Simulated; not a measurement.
# Run report: SiNH5, molecular dynamics (part 1 of 5)

- system: SiNH5
- method: RKS PBE-D4/def2-SVP

It belongs to a series of runs on one base structure; here: dynamics from the highest image of the converged band.

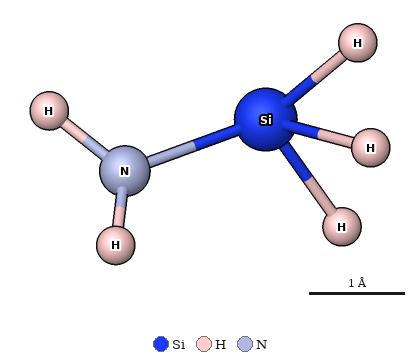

*The starting structure (ball-and-stick view, seen at a tilt).*

The input:
```yaml
crystal:
  periodic: [false, false, false]
  atoms:
    - { symbol: Si, position_ang: [0.324733, 0.085785, -0.499019] }
    - { symbol: H, position_ang: [0.355182, -0.135132, 1.205853] }
    - { symbol: H, position_ang: [1.362087, 0.128548, 0.652617] }
    - { symbol: "N", position_ang: [-0.771433, 1.423788, -0.640338] }
    - { symbol: H, position_ang: [-1.581971, 1.592056, -0.043879] }
    - { symbol: H, position_ang: [-0.473205, 2.264204, -1.135167] }
    - { symbol: H, position_ang: [-0.392194, -1.229749, -0.371467] }
basis:
  gaussian: { orbitals: def2-SVP }
hamiltonian:
  xc: pbe
  dispersion: d4
md:
  timestep: 0.5
  n_steps: 200
  ensemble: nve
  temperature: 100.0
  initial_velocities: maxwell_boltzmann
  seed: 7960
```

Launch command:
```bash
dft run input.yaml --threads 1 --pin off --max-ram 2048MiB --backend cpu --events-out ev --progress --plain --runs-dir out
```

Log:
```
Engine: dft, aarch64-unknown-linux-gnu
Functional definition: PBE
  parameter kappa = 0.804
  parameter beta = 0.06672455060314922
  exchange = pbe_x(kappa = kappa, mu = beta*pi^2/3)
  correlation = pbe_c(beta = beta)
658 factors; their error is unknown
mean field evaluation 1: about -9430.0700 eV, gradient 5.8e1 eV
mean field evaluation 2: about -9381.6083 eV, gradient 1.2e2 eV
mean field evaluation 4: about -9435.9004 eV, gradient 1.5e1 eV
mean field evaluation 8: about -9437.1342 eV, gradient 1.9e-1 eV
mean field evaluation 16: about -9437.0892 eV, gradient 1.6e-4 eV
mean field -9437.08917545 eV, -346.8066305089 hartree, gradient 2.0e-5 eV, S^2 0.000000; 0 other end points of the search recorded, 0 dependent functions left out
the calculation of the forces begins
reference -9437.08920687 eV, -346.8066316638 hartree; 13, 13 occupied and 44, 44 virtual orbitals, 658 factors
md step     0: t =     0.00 fs  T =   100.0 K  F+E_penalty+E_count = -9437.17848426 eV  E_kin = 0.064630 eV  conserved = -9437.11385426 eV  (26 SCF iters)
these checks for a lower state are left out or cut short: starts, cluster_reference, orbital_swaps, neighbouring_geometries, increment
658 factors; their error is unknown
mean field -9437.08697574 eV, -346.8065496713 hartree, gradient 2.6e-5 eV, S^2 0.000000; 0 other end points of the search recorded, 0 dependent functions left out
the calculation of the forces begins
reference -9437.08700712 eV, -346.8065508244 hartree; 13, 13 occupied and 44, 44 virtual orbitals, 658 factors
md step     1: t =     0.50 fs  T =    96.3 K  F+E_penalty+E_count = -9437.17602895 eV  E_kin = 0.062227 eV  conserved = -9437.11380164 eV  (27 SCF iters)
[... from here on the SCF iterations and repeated set-up lines of each step are left out, up to the last step ...]
md step     2: t =     1.00 fs  T =    86.7 K  F+E_penalty+E_count = -9437.16966298 eV  E_kin = 0.056021 eV  conserved = -9437.11364213 eV  (27 SCF iters)
md step     3: t =     1.50 fs  T =    75.0 K  F+E_penalty+E_count = -9437.16188933 eV  E_kin = 0.048446 eV  conserved = -9437.11344377 eV  (28 SCF iters)
md step     4: t =     2.00 fs  T =    65.7 K  F+E_penalty+E_count = -9437.15578762 eV  E_kin = 0.042487 eV  conserved = -9437.11330091 eV  (28 SCF iters)
md step     5: t =     2.50 fs  T =    62.3 K  F+E_penalty+E_count = -9437.15357126 eV  E_kin = 0.040290 eV  conserved = -9437.11328133 eV  (28 SCF iters)
md step     6: t =     3.00 fs  T =    65.2 K  F+E_penalty+E_count = -9437.15555315 eV  E_kin = 0.042167 eV  conserved = -9437.11338574 eV  (29 SCF iters)
md step     7: t =     3.50 fs  T =    72.1 K  F+E_penalty+E_count = -9437.16013347 eV  E_kin = 0.046585 eV  conserved = -9437.11354884 eV  (29 SCF iters)
md step     8: t =     4.00 fs  T =    79.1 K  F+E_penalty+E_count = -9437.16478637 eV  E_kin = 0.051104 eV  conserved = -9437.11368266 eV  (29 SCF iters)
md step     9: t =     4.50 fs  T =    83.1 K  F+E_penalty+E_count = -9437.16740874 eV  E_kin = 0.053683 eV  conserved = -9437.11372527 eV  (29 SCF iters)
md step    10: t =     5.00 fs  T =    83.0 K  F+E_penalty+E_count = -9437.16729453 eV  E_kin = 0.053630 eV  conserved = -9437.11366426 eV  (29 SCF iters)
md step    11: t =     5.50 fs  T =    80.2 K  F+E_penalty+E_count = -9437.16535350 eV  E_kin = 0.051821 eV  conserved = -9437.11353202 eV  (29 SCF iters)
md step    12: t =     6.00 fs  T =    77.7 K  F+E_penalty+E_count = -9437.16362488 eV  E_kin = 0.050240 eV  conserved = -9437.11338529 eV  (29 SCF iters)
md step    13: t =     6.50 fs  T =    79.1 K  F+E_penalty+E_count = -9437.16439169 eV  E_kin = 0.051110 eV  conserved = -9437.11328195 eV  (29 SCF iters)
md step    14: t =     7.00 fs  T =    86.7 K  F+E_penalty+E_count = -9437.16926886 eV  E_kin = 0.056009 eV  conserved = -9437.11326007 eV  (29 SCF iters)
md step    15: t =     7.50 fs  T =   101.0 K  F+E_penalty+E_count = -9437.17860207 eV  E_kin = 0.065278 eV  conserved = -9437.11332429 eV  (30 SCF iters)
md step    16: t =     8.00 fs  T =   120.6 K  F+E_penalty+E_count = -9437.19139579 eV  E_kin = 0.077952 eV  conserved = -9437.11344365 eV  (30 SCF iters)
md step    17: t =     8.50 fs  T =   142.7 K  F+E_penalty+E_count = -9437.20580522 eV  E_kin = 0.092243 eV  conserved = -9437.11356226 eV  (30 SCF iters)
md step    18: t =     9.00 fs  T =   164.6 K  F+E_penalty+E_count = -9437.22002388 eV  E_kin = 0.106407 eV  conserved = -9437.11361724 eV  (27 SCF iters)
md step    19: t =     9.50 fs  T =   185.2 K  F+E_penalty+E_count = -9437.23325885 eV  E_kin = 0.119694 eV  conserved = -9437.11356518 eV  (30 SCF iters)
md step    20: t =    10.00 fs  T =   205.8 K  F+E_penalty+E_count = -9437.24640363 eV  E_kin = 0.133001 eV  conserved = -9437.11340261 eV  (30 SCF iters)
md step    21: t =    10.50 fs  T =   230.4 K  F+E_penalty+E_count = -9437.26206995 eV  E_kin = 0.148892 eV  conserved = -9437.11317761 eV  (29 SCF iters)
md step    22: t =    11.00 fs  T =   264.3 K  F+E_penalty+E_count = -9437.28382437 eV  E_kin = 0.170849 eV  conserved = -9437.11297578 eV  (29 SCF iters)
md step    23: t =    11.50 fs  T =   312.5 K  F+E_penalty+E_count = -9437.31486742 eV  E_kin = 0.201989 eV  conserved = -9437.11287819 eV  (27 SCF iters)
md step    24: t =    12.00 fs  T =   377.4 K  F+E_penalty+E_count = -9437.35680220 eV  E_kin = 0.243889 eV  conserved = -9437.11291316 eV  (28 SCF iters)
md step    25: t =    12.50 fs  T =   458.3 K  F+E_penalty+E_count = -9437.40920907 eV  E_kin = 0.296170 eV  conserved = -9437.11303922 eV  (27 SCF iters, 3 dispersion substeps)
md step    26: t =    13.00 fs  T =   552.5 K  F+E_penalty+E_count = -9437.47027939 eV  E_kin = 0.357107 eV  conserved = -9437.11317240 eV  (27 SCF iters, 3 dispersion substeps)
md step    27: t =    13.50 fs  T =   657.4 K  F+E_penalty+E_count = -9437.53809705 eV  E_kin = 0.424860 eV  conserved = -9437.11323741 eV  (27 SCF iters, 3 dispersion substeps)
md step    28: t =    14.00 fs  T =   771.5 K  F+E_penalty+E_count = -9437.61180919 eV  E_kin = 0.498605 eV  conserved = -9437.11320439 eV  (27 SCF iters, 3 dispersion substeps)
md step    29: t =    14.50 fs  T =   895.9 K  F+E_penalty+E_count = -9437.69211954 eV  E_kin = 0.579024 eV  conserved = -9437.11309517 eV  (27 SCF iters, 3 dispersion substeps)
md step    30: t =    15.00 fs  T =  1033.6 K  F+E_penalty+E_count = -9437.78097775 eV  E_kin = 0.668010 eV  conserved = -9437.11296757 eV  (27 SCF iters, 3 dispersion substeps)
md step    31: t =    15.50 fs  T =  1188.0 K  F+E_penalty+E_count = -9437.88069000 eV  E_kin = 0.767796 eV  conserved = -9437.11289352 eV  (27 SCF iters, 3 dispersion substeps)
md step    32: t =    16.00 fs  T =  1361.4 K  F+E_penalty+E_count = -9437.99281683 eV  E_kin = 0.879884 eV  conserved = -9437.11293253 eV  (27 SCF iters, 3 dispersion substeps)
md step    33: t =    16.50 fs  T =  1553.7 K  F+E_penalty+E_count = -9438.11724607 eV  E_kin = 1.004131 eV  conserved = -9437.11311553 eV  (27 SCF iters, 3 dispersion substeps)
md step    34: t =    17.00 fs  T =  1761.2 K  F+E_penalty+E_count = -9438.25172456 eV  E_kin = 1.138290 eV  conserved = -9437.11343506 eV  (27 SCF iters, 3 dispersion substeps)
md step    35: t =    17.50 fs  T =  1977.6 K  F+E_penalty+E_count = -9438.39199025 eV  E_kin = 1.278142 eV  conserved = -9437.11384869 eV  (27 SCF iters, 3 dispersion substeps)
md step    36: t =    18.00 fs  T =  2194.3 K  F+E_penalty+E_count = -9438.53245223 eV  E_kin = 1.418161 eV  conserved = -9437.11429074 eV  (27 SCF iters, 3 dispersion substeps)
md step    37: t =    18.50 fs  T =  2402.2 K  F+E_penalty+E_count = -9438.66721826 eV  E_kin = 1.552528 eV  conserved = -9437.11469052 eV  (25 SCF iters, 3 dispersion substeps)
md step    38: t =    19.00 fs  T =  2593.5 K  F+E_penalty+E_count = -9438.79116667 eV  E_kin = 1.676170 eV  conserved = -9437.11499669 eV  (25 SCF iters, 3 dispersion substeps)
md step    39: t =    19.50 fs  T =  2762.6 K  F+E_penalty+E_count = -9438.90068891 eV  E_kin = 1.785490 eV  conserved = -9437.11519848 eV  (25 SCF iters, 3 dispersion substeps)
md step    40: t =    20.00 fs  T =  2906.5 K  F+E_penalty+E_count = -9438.99377895 eV  E_kin = 1.878446 eV  conserved = -9437.11533257 eV  (25 SCF iters, 3 dispersion substeps)
md step    41: t =    20.50 fs  T =  3023.3 K  F+E_penalty+E_count = -9439.06940137 eV  E_kin = 1.953940 eV  conserved = -9437.11546161 eV  (25 SCF iters, 3 dispersion substeps)
md step    42: t =    21.00 fs  T =  3111.3 K  F+E_penalty+E_count = -9439.12649295 eV  E_kin = 2.010863 eV  conserved = -9437.11562966 eV  (25 SCF iters, 3 dispersion substeps)
md step    43: t =    21.50 fs  T =  3168.0 K  F+E_penalty+E_count = -9439.16328016 eV  E_kin = 2.047457 eV  conserved = -9437.11582365 eV  (25 SCF iters, 3 dispersion substeps)
md step    44: t =    22.00 fs  T =  3189.7 K  F+E_penalty+E_count = -9439.17746043 eV  E_kin = 2.061480 eV  conserved = -9437.11598042 eV  (25 SCF iters, 3 dispersion substeps)
md step    45: t =    22.50 fs  T =  3173.7 K  F+E_penalty+E_count = -9439.16716425 eV  E_kin = 2.051137 eV  conserved = -9437.11602689 eV  (26 SCF iters, 3 dispersion substeps)
md step    46: t =    23.00 fs  T =  3119.5 K  F+E_penalty+E_count = -9439.13208048 eV  E_kin = 2.016155 eV  conserved = -9437.11592510 eV  (26 SCF iters, 3 dispersion substeps)
md step    47: t =    23.50 fs  T =  3030.1 K  F+E_penalty+E_count = -9439.07406875 eV  E_kin = 1.958379 eV  conserved = -9437.11568944 eV  (26 SCF iters, 3 dispersion substeps)
md step    48: t =    24.00 fs  T =  2911.3 K  F+E_penalty+E_count = -9438.99697358 eV  E_kin = 1.881598 eV  conserved = -9437.11537553 eV  (26 SCF iters, 3 dispersion substeps)
md step    49: t =    24.50 fs  T =  2770.8 K  F+E_penalty+E_count = -9438.90579108 eV  E_kin = 1.790736 eV  conserved = -9437.11505526 eV  (26 SCF iters, 3 dispersion substeps)
md step    50: t =    25.00 fs  T =  2616.1 K  F+E_penalty+E_count = -9438.80556380 eV  E_kin = 1.690771 eV  conserved = -9437.11479297 eV  (26 SCF iters, 3 dispersion substeps)
md step    51: t =    25.50 fs  T =  2453.6 K  F+E_penalty+E_count = -9438.70039264 eV  E_kin = 1.585767 eV  conserved = -9437.11462551 eV  (26 SCF iters, 3 dispersion substeps)
md step    52: t =    26.00 fs  T =  2287.4 K  F+E_penalty+E_count = -9438.59287120 eV  E_kin = 1.478318 eV  conserved = -9437.11455323 eV  (26 SCF iters, 3 dispersion substeps)
md step    53: t =    26.50 fs  T =  2119.1 K  F+E_penalty+E_count = -9438.48409245 eV  E_kin = 1.369550 eV  conserved = -9437.11454230 eV  (27 SCF iters, 3 dispersion substeps)
md step    54: t =    27.00 fs  T =  1949.0 K  F+E_penalty+E_count = -9438.37419520 eV  E_kin = 1.259660 eV  conserved = -9437.11453553 eV  (27 SCF iters, 3 dispersion substeps)
md step    55: t =    27.50 fs  T =  1777.5 K  F+E_penalty+E_count = -9438.26325948 eV  E_kin = 1.148785 eV  conserved = -9437.11447464 eV  (26 SCF iters, 3 dispersion substeps)
md step    56: t =    28.00 fs  T =  1605.9 K  F+E_penalty+E_count = -9438.15223162 eV  E_kin = 1.037911 eV  conserved = -9437.11432023 eV  (27 SCF iters, 3 dispersion substeps)
md step    57: t =    28.50 fs  T =  1438.1 K  F+E_penalty+E_count = -9438.04352914 eV  E_kin = 0.929454 eV  conserved = -9437.11407511 eV  (27 SCF iters, 3 dispersion substeps)
md step    58: t =    29.00 fs  T =  1279.9 K  F+E_penalty+E_count = -9437.94098868 eV  E_kin = 0.827196 eV  conserved = -9437.11379286 eV  (26 SCF iters, 3 dispersion substeps)
md step    59: t =    29.50 fs  T =  1138.0 K  F+E_penalty+E_count = -9437.84902776 eV  E_kin = 0.735466 eV  conserved = -9437.11356142 eV  (27 SCF iters, 3 dispersion substeps)
md step    60: t =    30.00 fs  T =  1017.8 K  F+E_penalty+E_count = -9437.77128855 eV  E_kin = 0.657830 eV  conserved = -9437.11345853 eV  (27 SCF iters, 3 dispersion substeps)
md step    61: t =    30.50 fs  T =   922.1 K  F+E_penalty+E_count = -9437.70945013 eV  E_kin = 0.595948 eV  conserved = -9437.11350213 eV  (27 SCF iters, 3 dispersion substeps)
md step    62: t =    31.00 fs  T =   849.9 K  F+E_penalty+E_count = -9437.66294894 eV  E_kin = 0.549313 eV  conserved = -9437.11363610 eV  (27 SCF iters, 3 dispersion substeps)
md step    63: t =    31.50 fs  T =   798.5 K  F+E_penalty+E_count = -9437.62983383 eV  E_kin = 0.516071 eV  conserved = -9437.11376250 eV  (27 SCF iters, 3 dispersion substeps)
md step    64: t =    32.00 fs  T =   765.1 K  F+E_penalty+E_count = -9437.60827660 eV  E_kin = 0.494482 eV  conserved = -9437.11379457 eV  (27 SCF iters, 3 dispersion substeps)
md step    65: t =    32.50 fs  T =   749.3 K  F+E_penalty+E_count = -9437.59793321 eV  E_kin = 0.484241 eV  conserved = -9437.11369214 eV  (27 SCF iters, 3 dispersion substeps)
md step    66: t =    33.00 fs  T =   753.7 K  F+E_penalty+E_count = -9437.60057826 eV  E_kin = 0.487109 eV  conserved = -9437.11346888 eV  (27 SCF iters, 3 dispersion substeps)
md step    67: t =    33.50 fs  T =   784.0 K  F+E_penalty+E_count = -9437.61987539 eV  E_kin = 0.506693 eV  conserved = -9437.11318270 eV  (27 SCF iters, 3 dispersion substeps)
md step    68: t =    34.00 fs  T =   847.2 K  F+E_penalty+E_count = -9437.66044638 eV  E_kin = 0.547530 eV  conserved = -9437.11291666 eV  (27 SCF iters, 3 dispersion substeps)
md step    69: t =    34.50 fs  T =   949.7 K  F+E_penalty+E_count = -9437.72652419 eV  E_kin = 0.613762 eV  conserved = -9437.11276217 eV  (27 SCF iters, 3 dispersion substeps)
md step    70: t =    35.00 fs  T =  1095.0 K  F+E_penalty+E_count = -9437.82049356 eV  E_kin = 0.707696 eV  conserved = -9437.11279741 eV  (27 SCF iters, 3 dispersion substeps)
md step    71: t =    35.50 fs  T =  1282.1 K  F+E_penalty+E_count = -9437.94166934 eV  E_kin = 0.828603 eV  conserved = -9437.11306609 eV  (27 SCF iters, 3 dispersion substeps)
md step    72: t =    36.00 fs  T =  1504.1 K  F+E_penalty+E_count = -9438.08566822 eV  E_kin = 0.972113 eV  conserved = -9437.11355536 eV  (26 SCF iters, 3 dispersion substeps)
md step    73: t =    36.50 fs  T =  1749.1 K  F+E_penalty+E_count = -9438.24465977 eV  E_kin = 1.130466 eV  conserved = -9437.11419357 eV  (25 SCF iters, 3 dispersion substeps)
md step    74: t =    37.00 fs  T =  2001.6 K  F+E_penalty+E_count = -9438.40852314 eV  E_kin = 1.293654 eV  conserved = -9437.11486869 eV  (25 SCF iters, 3 dispersion substeps)
md step    75: t =    37.50 fs  T =  2245.3 K  F+E_penalty+E_count = -9438.56659928 eV  E_kin = 1.451132 eV  conserved = -9437.11546719 eV  (25 SCF iters, 3 dispersion substeps)
md step    76: t =    38.00 fs  T =  2465.6 K  F+E_penalty+E_count = -9438.70943474 eV  E_kin = 1.593517 eV  conserved = -9437.11591765 eV  (25 SCF iters, 3 dispersion substeps)
md step    77: t =    38.50 fs  T =  2651.5 K  F+E_penalty+E_count = -9438.82987925 eV  E_kin = 1.713669 eV  conserved = -9437.11621039 eV  (25 SCF iters, 3 dispersion substeps)
md step    78: t =    39.00 fs  T =  2795.7 K  F+E_penalty+E_count = -9438.92324574 eV  E_kin = 1.806862 eV  conserved = -9437.11638328 eV  (24 SCF iters, 3 dispersion substeps)
md step    79: t =    39.50 fs  T =  2893.8 K  F+E_penalty+E_count = -9438.98676893 eV  E_kin = 1.870290 eV  conserved = -9437.11647904 eV  (25 SCF iters, 3 dispersion substeps)
md step    80: t =    40.00 fs  T =  2943.7 K  F+E_penalty+E_count = -9439.01899498 eV  E_kin = 1.902489 eV  conserved = -9437.11650616 eV  (25 SCF iters, 3 dispersion substeps)
md step    81: t =    40.50 fs  T =  2944.8 K  F+E_penalty+E_count = -9439.01965542 eV  E_kin = 1.903217 eV  conserved = -9437.11643810 eV  (25 SCF iters, 3 dispersion substeps)
md step    82: t =    41.00 fs  T =  2899.3 K  F+E_penalty+E_count = -9438.99003934 eV  E_kin = 1.873796 eV  conserved = -9437.11624325 eV  (25 SCF iters, 3 dispersion substeps)
md step    83: t =    41.50 fs  T =  2812.2 K  F+E_penalty+E_count = -9438.93341574 eV  E_kin = 1.817503 eV  conserved = -9437.11591315 eV  (25 SCF iters, 3 dispersion substeps)
md step    84: t =    42.00 fs  T =  2691.6 K  F+E_penalty+E_count = -9438.85505912 eV  E_kin = 1.739582 eV  conserved = -9437.11547699 eV  (25 SCF iters, 3 dispersion substeps)
md step    85: t =    42.50 fs  T =  2548.0 K  F+E_penalty+E_count = -9438.76175834 eV  E_kin = 1.646765 eV  conserved = -9437.11499383 eV  (25 SCF iters, 3 dispersion substeps)
md step    86: t =    43.00 fs  T =  2392.8 K  F+E_penalty+E_count = -9438.66097788 eV  E_kin = 1.546438 eV  conserved = -9437.11453962 eV  (25 SCF iters, 3 dispersion substeps)
md step    87: t =    43.50 fs  T =  2236.8 K  F+E_penalty+E_count = -9438.55979743 eV  E_kin = 1.445614 eV  conserved = -9437.11418337 eV  (27 SCF iters, 3 dispersion substeps)
md step    88: t =    44.00 fs  T =  2088.6 K  F+E_penalty+E_count = -9438.46384138 eV  E_kin = 1.349876 eV  conserved = -9437.11396576 eV  (27 SCF iters, 3 dispersion substeps)
md step    89: t =    44.50 fs  T =  1953.7 K  F+E_penalty+E_count = -9438.37658467 eV  E_kin = 1.262697 eV  conserved = -9437.11388758 eV  (27 SCF iters, 3 dispersion substeps)
md step    90: t =    45.00 fs  T =  1834.1 K  F+E_penalty+E_count = -9438.29929348 eV  E_kin = 1.185379 eV  conserved = -9437.11391485 eV  (27 SCF iters, 3 dispersion substeps)
md step    91: t =    45.50 fs  T =  1729.1 K  F+E_penalty+E_count = -9438.23154212 eV  E_kin = 1.117548 eV  conserved = -9437.11399396 eV  (27 SCF iters, 3 dispersion substeps)
md step    92: t =    46.00 fs  T =  1637.0 K  F+E_penalty+E_count = -9438.17205674 eV  E_kin = 1.057986 eV  conserved = -9437.11407080 eV  (27 SCF iters, 3 dispersion substeps)
md step    93: t =    46.50 fs  T =  1555.8 K  F+E_penalty+E_count = -9438.11959420 eV  E_kin = 1.005485 eV  conserved = -9437.11410885 eV  (27 SCF iters, 3 dispersion substeps)
md step    94: t =    47.00 fs  T =  1484.6 K  F+E_penalty+E_count = -9438.07358482 eV  E_kin = 0.959478 eV  conserved = -9437.11410701 eV  (28 SCF iters, 3 dispersion substeps)
md step    95: t =    47.50 fs  T =  1423.6 K  F+E_penalty+E_count = -9438.03420376 eV  E_kin = 0.920091 eV  conserved = -9437.11411292 eV  (28 SCF iters, 3 dispersion substeps)
md step    96: t =    48.00 fs  T =  1372.9 K  F+E_penalty+E_count = -9438.00154199 eV  E_kin = 0.887332 eV  conserved = -9437.11420958 eV  (27 SCF iters, 3 dispersion substeps)
md step    97: t =    48.50 fs  T =  1330.2 K  F+E_penalty+E_count = -9437.97418257 eV  E_kin = 0.859720 eV  conserved = -9437.11446246 eV  (26 SCF iters, 3 dispersion substeps)
md step    98: t =    49.00 fs  T =  1289.5 K  F+E_penalty+E_count = -9437.94823776 eV  E_kin = 0.833375 eV  conserved = -9437.11486300 eV  (27 SCF iters, 3 dispersion substeps)
md step    99: t =    49.50 fs  T =  1241.5 K  F+E_penalty+E_count = -9437.91766722 eV  E_kin = 0.802364 eV  conserved = -9437.11530321 eV  (27 SCF iters, 3 dispersion substeps)
md step   100: t =    50.00 fs  T =  1176.6 K  F+E_penalty+E_count = -9437.87604559 eV  E_kin = 0.760439 eV  conserved = -9437.11560705 eV  (28 SCF iters, 3 dispersion substeps)
md step   101: t =    50.50 fs  T =  1088.8 K  F+E_penalty+E_count = -9437.81929391 eV  E_kin = 0.703697 eV  conserved = -9437.11559704 eV  (26 SCF iters, 3 dispersion substeps)
md step   102: t =    51.00 fs  T =   979.7 K  F+E_penalty+E_count = -9437.74835562 eV  E_kin = 0.633184 eV  conserved = -9437.11517135 eV  (28 SCF iters, 3 dispersion substeps)
md step   103: t =    51.50 fs  T =   860.8 K  F+E_penalty+E_count = -9437.67066183 eV  E_kin = 0.556304 eV  conserved = -9437.11435813 eV  (28 SCF iters, 3 dispersion substeps)
md step   104: t =    52.00 fs  T =   752.4 K  F+E_penalty+E_count = -9437.59959143 eV  E_kin = 0.486269 eV  conserved = -9437.11332264 eV  (27 SCF iters, 3 dispersion substeps)
md step   105: t =    52.50 fs  T =   680.0 K  F+E_penalty+E_count = -9437.55181740 eV  E_kin = 0.439490 eV  conserved = -9437.11232761 eV  (27 SCF iters, 3 dispersion substeps)
md step   106: t =    53.00 fs  T =   667.7 K  F+E_penalty+E_count = -9437.54318518 eV  E_kin = 0.431532 eV  conserved = -9437.11165288 eV  (27 SCF iters, 3 dispersion substeps)
md step   107: t =    53.50 fs  T =   731.7 K  F+E_penalty+E_count = -9437.58437402 eV  E_kin = 0.472871 eV  conserved = -9437.11150268 eV  (27 SCF iters, 3 dispersion substeps)
md step   108: t =    54.00 fs  T =   875.5 K  F+E_penalty+E_count = -9437.67775936 eV  E_kin = 0.565822 eV  conserved = -9437.11193773 eV  (27 SCF iters, 3 dispersion substeps)
```

Time and hardware: the PBE-D4/def2-SVP dynamics run behind this (7 atoms in its input) took 3.4 min (wall time) on one thread of Arm Neoverse V1, with a peak memory of 0.095 GiB. The host was shared with other jobs. The program was a development build.
